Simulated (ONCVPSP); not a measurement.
# Pseudopotential generation for Zn: ONCV, PBEsol

Aim: build the potential from the settings below, then test how well it stands in for the atom: other configurations, scattering, ghost states and the plane-wave cutoff that it needs.

The numbers are computed with ONCVPSP 4.0.1.1 (patched build) (PBEsol, scalar-relativistic, spin-unpolarised reference atom).

## 1. The design

Typed settings, in words:

| Quantity | Value |
| --- | --- |
| element | zinc (Zn, Z = 30) |
| type | optimised norm-conserving Vanderbilt (ONCV) |
| frozen core | [Ne] |
| valence charge | 20 |
| reference configuration | 3s2 3p6 3d10 4s2 |
| partial waves | 3s+4s: rc 1.30 bohr, ncon 5, nbas 9, qcut 9.5 1/bohr, 2 projectors; 3p: rc 1.00 bohr, ncon 5, nbas 10, qcut 14.7 1/bohr, 2 projectors, debl 1.2 Ha; 3d: rc 1.30 bohr, ncon 4, nbas 9, qcut 12 1/bohr, 3 projectors, debl 0.3 Ha |
| local potential | polynomial inside 0.90 bohr (lpopt 3, dvloc0 2 Ha) |
| core correction | not asked for |

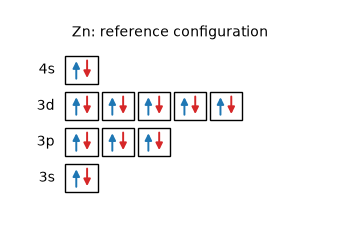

The outer shells as boxes. The arrows follow Hund's rule for the drawing; the calculation itself is spin-unpolarised.

## 2. Generation

Input file Zn.dat:

```
# ATOM AND REFERENCE CONFIGURATION
# atsym  z   nc   nv     iexc    psfile
  Zn 30.00    3    4  -116133      upf
#
#   n    l    f
    1    0    2.00
    2    0    2.00
    2    1    6.00
    3    0    2.00
    3    1    6.00
    3    2   10.00
    4    0    2.00
#
# PSEUDOPOTENTIAL AND OPTIMIZATION
# lmax
    2
#
#   l,   rc,      ep,       ncon, nbas, qcut
    0    1.30    0.00    5    9    9.50
    1    1.00    0.00    5   10   14.70
    2    1.30    0.00    4    9   12.00
#
# LOCAL POTENTIAL
# lloc, lpopt,  rc(5),   dvloc0
    4    3    0.90    2.00
#
# VANDERBILT-KLEINMAN-BYLANDER PROJECTORs
# l, nproj, debl
    0    2    1.40
    1    2    1.20
    2    3    0.30
#
# MODEL CORE CHARGE
# icmod, fcfact, rcfact
    0    0.00    0.00
#
# LOG DERIVATIVE ANALYSIS
# epsh1, epsh2, depsh
   -6.00    5.00    0.04
#
# OUTPUT GRID
# rlmax, drl
    6.00    0.01
#
# TEST CONFIGURATIONS
# ncnf
    4
# nvcnf
#   n    l    f
    4
    3    0    2.00
    3    1    6.00
    3    2   10.00
    4    0    1.00
#
    4
    3    0    2.00
    3    1    6.00
    3    2   10.00
    4    0    0.00
#
    4
    3    0    2.00
    3    1    6.00
    3    2    9.00
    4    0    0.00
#
    5
    3    0    2.00
    3    1    6.00
    3    2   10.00
    4    0    1.00
    4    1    1.00
#
```

The run is started by

```bash
oncvpsp.x < Zn.dat > Zn.out
```

What the program wrote to Zn.out (without the consistency checks and plot data):

```text
ONCVPSP  (Optimized Norm-Conservinng Vanderbilt PSeudopotential)
scalar-relativistic version 4.0.1.1, modified

#   n    l    f        energy (Ha)
    1    0    2.00    -3.4975222E+02
    2    0    2.00    -4.2529183E+01
    2    1    6.00    -3.6876660E+01
    3    0    2.00    -4.7378355E+00
    3    1    6.00    -3.0596018E+00
    3    2   10.00    -3.7369768E-01
    4    0    2.00    -2.2043144E-01

Reference configufation results
  iterations    29
  all-electron total energy (Ha)   -1.79460084D+03

Begin loop to  construct optimized pseudo wave functions
and semi-local pseudopoentials for all angular momenta

Calculating optimized projector #   1

 for l=   0

    Fraction of norm inside rc  0.977624
    Optimizing pswf for qcut=   9.51 a_B^-1,  ecut=  45.27 Ha
    Residual kinetic energy error=  1.56D-05 Ha

    Energy error per electron        Cutoff
         Ha          eV             Ha
         0.01000     0.27211       13.76
         0.00100     0.02721       31.03
         0.00010     0.00272       39.10
         0.00001     0.00027       58.63

Calculating optimized projector #   2

 for l=   0

    Fraction of norm inside rc  0.060088
    Optimizing pswf for qcut=   9.51 a_B^-1,  ecut=  45.27 Ha
    Residual kinetic energy error=  1.10D-05 Ha

    Energy error per electron        Cutoff
         Ha          eV             Ha
         0.01000     0.27211       10.13
         0.00100     0.02721       25.25
         0.00010     0.00272       37.30
         0.00001     0.00027       45.98

WARNING wellstate: negative energy specified for n= 4 l=  1
WARNING scattering state with energy  0.25000000
WARNING will be used for the first projector

   Wellstate for l =  1  n =  4
     eigenvalue =   0.2500
     asymptotic potential =   0.7500
     half-point radius =  3.1012

Calculating optimized projector #   1

 for l=   1

    Fraction of norm inside rc  0.849489
    Optimizing pswf for qcut=  14.71 a_B^-1,  ecut= 108.25 Ha
    Residual kinetic energy error=  6.54D-07 Ha

    Energy error per electron        Cutoff
         Ha          eV             Ha
         0.01000     0.27211       38.52
         0.00100     0.02721       47.63
         0.00010     0.00272       59.01
         0.00001     0.00027       90.23

Calculating optimized projector #   2

 for l=   1

    Fraction of norm inside rc  0.036849
    Optimizing pswf for qcut=  14.71 a_B^-1,  ecut= 108.25 Ha
    Residual kinetic energy error=  1.30D-07 Ha

    Energy error per electron        Cutoff
         Ha          eV             Ha
         0.01000     0.27211       28.69
         0.00100     0.02721       39.69
         0.00010     0.00272       48.80
         0.00001     0.00027       77.39

WARNING wellstate: negative energy specified for n= 4 l=  2
WARNING scattering state with energy  0.25000000
WARNING will be used for the first projector

   Wellstate for l =  2  n =  4
     eigenvalue =   0.2500
     asymptotic potential =   0.7500
     half-point radius =  7.5869

   Wellstate for l =  2  n =  5
     eigenvalue =   0.5500
     asymptotic potential =   1.0500
     half-point radius =  8.1914

Calculating optimized projector #   1

 for l=   2

    Fraction of norm inside rc  0.819062
    Optimizing pswf for qcut=  12.01 a_B^-1,  ecut=  72.16 Ha
    Residual kinetic energy error=  7.58D-06 Ha

    Energy error per electron        Cutoff
         Ha          eV             Ha
         0.01000     0.27211       50.61
         0.00100     0.02721       58.72
         0.00010     0.00272       65.20
         0.00001     0.00027       71.42

Calculating optimized projector #   2

 for l=   2

    Fraction of norm inside rc  0.024757
    Optimizing pswf for qcut=  12.01 a_B^-1,  ecut=  72.16 Ha
    Residual kinetic energy error=  5.86D-07 Ha

    Energy error per electron        Cutoff
         Ha          eV             Ha
         0.01000     0.27211       36.35
         0.00100     0.02721       48.51
         0.00010     0.00272       57.80
         0.00001     0.00027       65.05

Calculating optimized projector #   3

 for l=   2

    Fraction of norm inside rc  0.025856
    Optimizing pswf for qcut=  12.01 a_B^-1,  ecut=  72.16 Ha
    Residual kinetic energy error=  1.04D-06 Ha

    Energy error per electron        Cutoff
         Ha          eV             Ha
         0.01000     0.27211       38.00
         0.00100     0.02721       50.36
         0.00010     0.00272       59.43
         0.00001     0.00027       66.64

Construct Vanderbilt / Kleinmman-Bylander projectors

B matrix Hermiticity error, ll=   0
   1   2    5.5141E-04

  Orthonormal projector coefficients -2.5584E+01  2.6738E+00

B matrix Hermiticity error, ll=   1
   1   2    4.4053E-04

  Orthonormal projector coefficients -3.4037E+00 -2.7712E-01

B matrix Hermiticity error, ll=   2
   1   2    4.0207E-05
   1   3   -6.3609E-05
   2   3    4.2056E-06

  Orthonormal projector coefficients -3.3149E+01 -1.0850E+01 -2.9124E+00

Pseudoatom total energy -221.058490

Diagnostic tests using Vanderbilt-Kleinman-Bylander pseudopotentials
  1 or more projectors used as specified by nproj input data

   l    rcore       rmatch      e in        delta e   norm test  slope test

   0   1.3075082   1.3472070  -4.7378355   0.0003777   0.9965130   0.9965315
   0   1.3075082   1.3472070  -0.2204314   0.0000248   1.0002431   1.0001031

   1   1.0049241   1.0354358  -3.0596018  -0.0002660   1.0003044   1.0002664
   1   1.0049241   1.0354358   0.2500000  -0.0003892   1.0004117   1.0004117

   2   1.3075082   1.3472070  -0.3736977  -0.0000054   1.0001576   1.0001695
   2   1.3075082   1.3472070   0.2500000  -0.0000020   1.0002584   1.0002584
   2   1.3075082   1.3472070   0.5500000  -0.0000000   1.0002839   1.0002839

 Testing for bound ghosts
   n   l    E NL Schr. Eq   E Basis Diag.   E Cutoff

       0                      -10.026414    205.45  WARNING - GHOST(-)
   1   0       -4.737458       -4.737457    205.45
   2   0       -0.220407       -0.113633    205.45

   2   1       -3.059868       -3.059709    495.79

   3   2       -0.373703       -0.371281    324.39

 Testing for highly-localized positive-energy ghosts
       l    <radius>/rc     E Basis Diag.   E Cutoff

Test configuration 0

   n   l     f        eae           eps        diff
   1   0  2.0000 -349.75222059
   2   0  2.0000  -42.52918286
   2   1  6.0000  -36.87665973
   3   0  2.0000   -4.73783554   -4.73745780    3.78D-04
   3   1  6.0000   -3.05960177   -3.05986781   -2.66D-04
   3   2 10.0000   -0.37369768   -0.37370311   -5.42D-06
   4   0  2.0000   -0.22043144   -0.22040667    2.48D-05

    Total energies and differences
      AE_ref= -1.79460084D+03  AE_tst= -1.79460084D+03  dif=  0.00D+00
      PS_ref= -2.21058490D+02  PS_tst= -2.21058490D+02  dif=  4.71D-11
      PSP excitation error= -4.71D-11

Test configuration 1

   n   l     f        eae           eps        diff
   1   0  2.0000 -350.10909878
   2   0  2.0000  -42.87852933
   2   1  6.0000  -37.22663779
   3   0  2.0000   -5.09328912   -5.09314931    1.40D-04
   3   1  6.0000   -3.41559161   -3.41593352   -3.42D-04
   3   2 10.0000   -0.72736627   -0.72786740   -5.01D-04
   4   0  1.0000   -0.51395943   -0.51381135    1.48D-04

    Total energies and differences
      AE_ref= -1.79460084D+03  AE_tst= -1.79423701D+03  dif=  3.64D-01
      PS_ref= -2.21058490D+02  PS_tst= -2.20694703D+02  dif=  3.64D-01
      PSP excitation error=  4.00D-05

Test configuration 2

   n   l     f        eae           eps        diff
   1   0  2.0000 -350.52298413
   2   0  2.0000  -43.28058947
   2   1  6.0000  -37.62968109
   3   0  2.0000   -5.50350710   -5.50384545   -3.38D-04
   3   1  6.0000   -3.82627288   -3.82682303   -5.50D-04
   3   2 10.0000   -1.13319042   -1.13446557   -1.28D-03

    Total energies and differences
      AE_ref= -1.79460084D+03  AE_tst= -1.79356270D+03  dif=  1.04D+00
      PS_ref= -2.21058490D+02  PS_tst= -2.20020591D+02  dif=  1.04D+00
      PSP excitation error=  2.42D-04

Test configuration 3

   n   l     f        eae           eps        diff
   1   0  2.0000 -351.31403572
   2   0  2.0000  -44.09095770
   2   1  6.0000  -38.43814232
   3   0  2.0000   -6.27376670   -6.27512458   -1.36D-03
   3   1  6.0000   -4.58887715   -4.58988659   -1.01D-03
   3   2  9.0000   -1.86279921   -1.86063635    2.16D-03

    Total energies and differences
      AE_ref= -1.79460084D+03  AE_tst= -1.79207401D+03  dif=  2.53D+00
      PS_ref= -2.21058490D+02  PS_tst= -2.18531721D+02  dif=  2.53D+00
      PSP excitation error=  5.47D-05

Test configuration 4

   n   l     f        eae           eps        diff
   1   0  2.0000 -349.83442983
   2   0  2.0000  -42.60701493
   2   1  6.0000  -36.95476703
   3   0  2.0000   -4.82001764   -4.81990328    1.14D-04
   3   1  6.0000   -3.14202053   -3.14243715   -4.17D-04
   3   2 10.0000   -0.45426704   -0.45461875   -3.52D-04
   4   0  1.0000   -0.27236440   -0.27228975    7.47D-05
   4   1  1.0000   -0.07695347   -0.07694437    9.10D-06

    Total energies and differences
      AE_ref= -1.79460084D+03  AE_tst= -1.79441244D+03  dif=  1.88D-01
      PS_ref= -2.21058490D+02  PS_tst= -2.20870125D+02  dif=  1.88D-01
      PSP excitation error=  2.64D-05
```

It took 4.5 s on 1 thread of Intel Xeon 6975P-C, shared host.

The projector energies used in the p channel were -3.060, 0.250 Ha; the program set a typed value aside. The projector energies used in the d channel were -0.374, 0.250, 0.550 Ha; the program set a typed value aside.

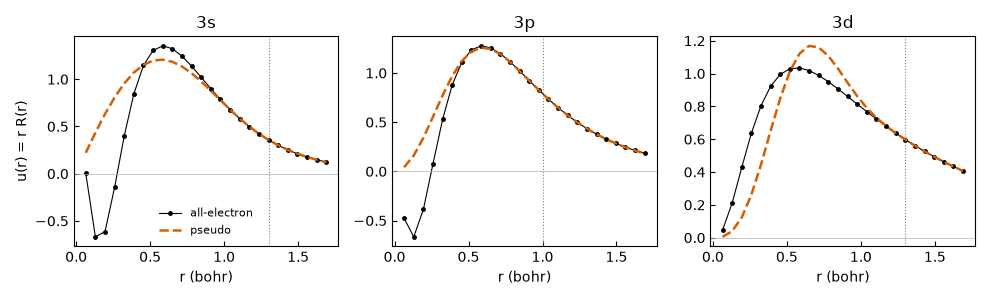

Bound waves of the atom and their pseudo partners (3s, 3p, 3d), with the matching radii dotted. The curves join 26 sampled radii, too few to resolve the innermost nodes.

## 3. Transferability, from the output's test configurations

The tests as a table, with energies relative to 3s2 3p6 3d10 4s2.

```tsv
valence configuration	charge	ΔE all-electron (eV)	error AE − PS (meV)
3s2 3p6 3d10 4s1	+1	9.900	+1.1
3s2 3p6 3d10 4s0	+2	28.249	+6.6
3s2 3p6 3d9 4s0	+3	68.758	+1.5
3s2 3p6 3d10 4s1 4p1	0	5.126	+0.7
```

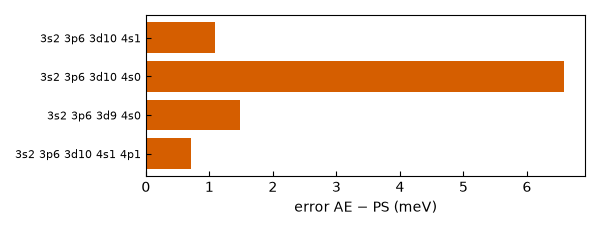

Error of the potential in each test configuration.

## 4. Does it scatter like the atom?

Taken from the files of the generation run. The phase is arctan(r·R′/R) of the radial function R, unwrapped, with energies in Ha. A pole is an energy at which the radial function vanishes at the test radius. The pseudo phase is shifted by a multiple of π to meet the all-electron one at the reference energy. Levels narrower than the energy grid can be missing from the poles. The last column is the largest difference on the grid between −0.5 and +0.5 Ha.

| channel | radius (bohr) | reference (Ha) | poles AE | poles PS | window around the reference with phases within 0.05 rad (Ha) | largest difference near zero (rad) |
| --- | --- | --- | --- | --- | --- | --- |
| s | 1.32 | -0.22 | -4.42 | -4.41 | the whole range | 0.002 |
| p | 1.02 | -3.06 | -1.20 | -1.20 | the whole range | 0.000 |
| d | 1.32 | -0.37 | 0.31 | 0.31 | the whole range | 0.000 |

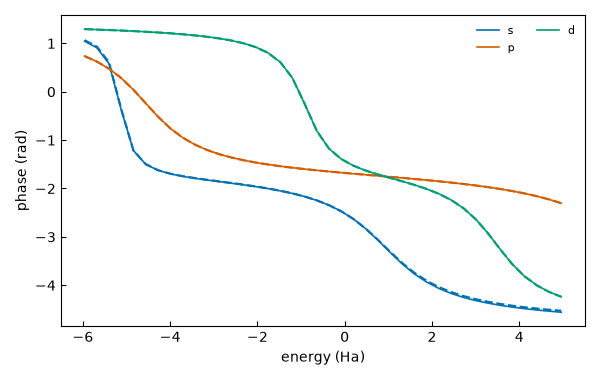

Phases by channel: all-electron solid, pseudo dashed.

## 5. Plane-wave cutoff and ghosts

Read off the output, the cutoffs (Ha) at which the residual kinetic energy of the hardest occupied pseudo-wave falls to 1 and 0.1 mHa per electron: 59 Ha and 65 Ha.

The program's own ghost test: GHOST(-) flagged for s at -272.8 eV; no localised positive-energy state flagged.

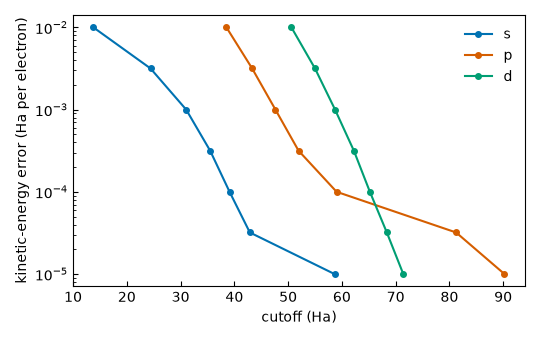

Convergence profile of the first projector's wave in each channel.

## 6. Results

| quantity | value |
| --- | --- |
| cutoffs for 1 and 0.1 mHa per electron, occupied waves | 59 Ha and 65 Ha |
| bound ghosts | s at -272.83 eV |
| GHOST(+) flags | none at low energy |
| largest miss of a reference level | 10 meV (3s) |
| largest test error (AE − PS) | +6.6 meV, for 3s2 3p6 3d10 4s0 |
| largest phase difference near zero energy, channels read | 0.002 rad |
| projector energies reset by the program | p: -3.060, 0.250 Ha; d: -0.374, 0.250, 0.550 Ha |

In words: It has a bound ghost (s), a state that the atom doesn't have, and that rules the file out. The worst unpolarised test, 3s2 3p6 3d10 4s0, is off by 6.6 meV on 28.2 eV; by total energies transferability rates as good. Atomic tests can pass in spite of a ghost, since they solve only for the levels asked. The potential is hard: the looser tolerance needs 59 Ha. At the looser tolerance the 3d wave is the slowest; 3p needs 48 Ha. Near zero energy the phases of the channels with partial waves agree within 0.002 rad.
